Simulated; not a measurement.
# Phonons of Mg(0001) film of 5 layers

Mg(0001) film of 5 layers as a slab 10 Å thick, with a = 3.149 Å in the plane. Frequencies computed with PBEsol by linear response on a 6 × 6 × 1 mesh of wavevectors (a plane-wave cutoff of 420 eV and 12 × 12 × 1 k-points). The density of states beside it is slightly smoothed.

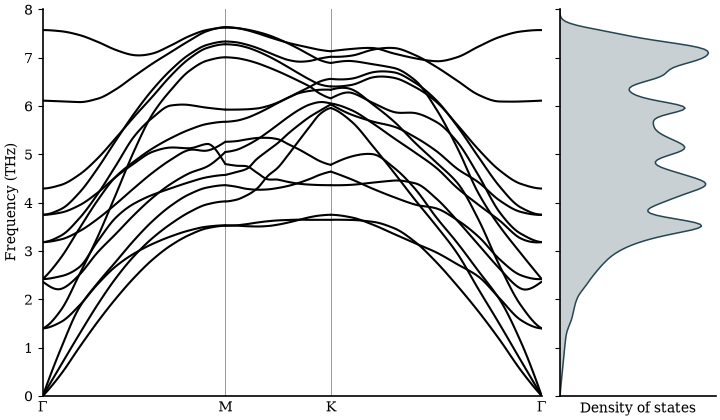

15 branches are drawn, three for each of the five atoms of the primitive cell. The highest frequency on these lines is 7.64 THz, at M. Half of the modes lie below 5.04 THz.

Cost of the run (DFPT phonons and electron-phonon coupling, PBEsol, Mg, 5 atoms, k-mesh 12×12×1, cutoff 420 eV, q-mesh 6×6×1, dense mesh 24×24×1): 51 min of wall time on 4 threads of Arm Neoverse V1, shared host.
